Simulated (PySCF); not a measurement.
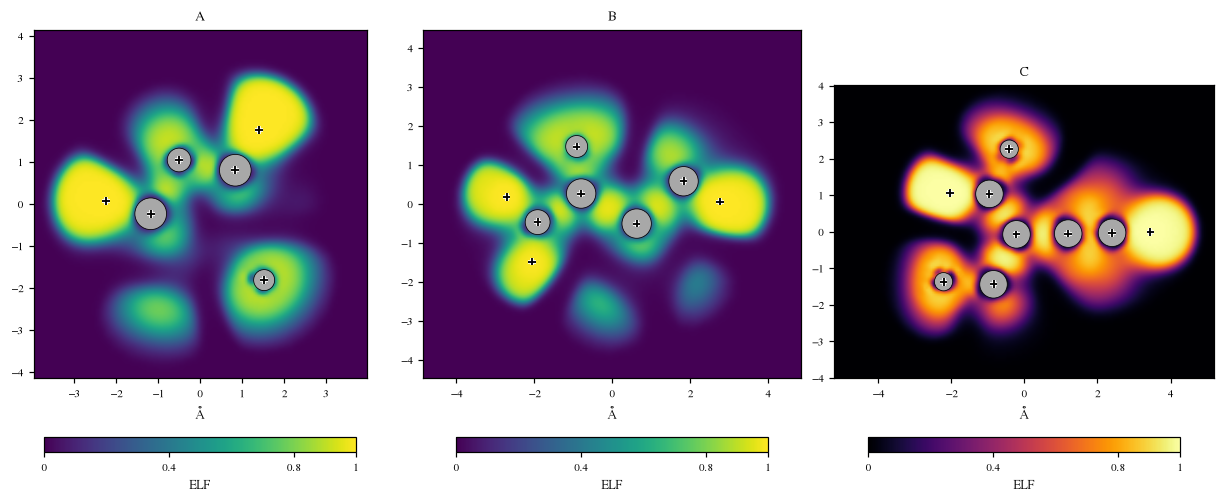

The electron localisation function of 3 systems, each on a plane through atoms (crosses mark nuclei in the plane; grey discs cover the cores).

Theory: PBE0/pcSseg-1, SCF density, gas phase, non-relativistic in PySCF 2.14.0.

System 1: C4H5F4NO (SMILES C[C@](F)(C(N)=O)C(F)(F)F), the plane of atoms C4, N5 and H15. Geometry: GFN2-xTB, MD frame at 250 fs, 600 K.

```xyz
15

C     0.0170   -1.8549   -0.8128
C    -0.4193   -0.2964   -0.9025
F    -0.2204    0.4421   -1.9704
C     0.3151    0.5368    0.2887
N     0.0775    1.8481    0.3777
O     1.0378    0.0329    1.1398
C    -1.8636   -0.1179   -0.6070
F    -2.1016   -0.3337    0.7616
F    -2.2871    1.1265   -0.8174
F    -2.5968   -1.0442   -1.3487
H     1.0087   -2.0882   -1.2915
H    -0.0029   -2.0381    0.2111
H    -0.6989   -2.4526   -1.3828
H    -0.4194    2.4878   -0.2854
H     0.7057    2.2274    1.0996
```

System 2: C4H5ClF2O2, the plane of atoms O5, C6 and H13. Geometry: GFN2-xTB, MD frame at 250 fs, 400 K.

```xyz
14

F     0.0286   -1.8823    1.3076
C    -0.6603   -1.5183    0.1935
O     0.1287   -1.7691   -0.9191
C     1.0642   -0.7087   -0.8955
O     0.6923    0.5852   -1.0862
C    -0.2048    0.9435   -0.0098
C    -1.2295   -0.0821    0.2739
F    -1.8595    0.0132    1.3976
Cl   -2.3997    0.0313   -1.0498
H    -1.5058   -2.2371    0.1251
H     1.8115   -1.0048   -1.6687
H     1.5605   -0.8438    0.1237
H    -0.4745    1.9790   -0.2830
H     0.2533    1.1787    0.9716
```

System 3: C5H4F2, the plane of atoms C4, C3 and C6. Geometry: GFN2-xTB, NEB image 0 of 0 to 8.

```yaml
atoms:
  - { symbol: C, position_ang: [-1.0096, 2.2495, 0.2008] }
  - { symbol: C, position_ang: [-0.4487, 1.1924, 0.1098] }
  - { symbol: C, position_ang: [0.2174, -0.0512, 0.0007] }
  - { symbol: C, position_ang: [1.5441, -0.1652, 0.0220] }
  - { symbol: F, position_ang: [2.3524, 0.8933, 0.1488] }
  - { symbol: C, position_ang: [-0.6737, -1.2542, -0.1476] }
  - { symbol: F, position_ang: [0.0496, -2.4117, -0.2495] }
  - { symbol: H, position_ang: [-1.4922, 3.1775, 0.2804] }
  - { symbol: H, position_ang: [2.0821, -1.0975, -0.0589] }
  - { symbol: H, position_ang: [-1.3327, -1.3585, 0.7232] }
  - { symbol: H, position_ang: [-1.2832, -1.1718, -1.0559] }
```

Match each panel to its system.

Answer. Panel A is system 2, C4H5ClF2O2: the plane holds F, C, O and H. C–O (1.36 Å): the ELF peaks at about 0.90 between the atoms (a shared but strongly polarised pair). Panel B is system 1, C4H5F4NO: the plane holds C, N, O and H. C–O (1.22 Å): the ELF peaks at about 0.85 between the atoms; a short, multiple covalent bond. Panel C is system 3, C5H4F2: the plane holds C, F and H. C–C (1.20 Å): the ELF peaks at about 0.85 between the atoms; a short, multiple covalent bond.

Time and hardware: 3 timed runs behind this (PBE0/pcSseg-1 NMR shielding; inputs of 11 to 15 atoms) needed 15 to 33 s of wall time each, on one thread of AMD EPYC 9R45 or Intel Xeon Platinum 8488C. The hosts were shared with other jobs, which can slow a run.
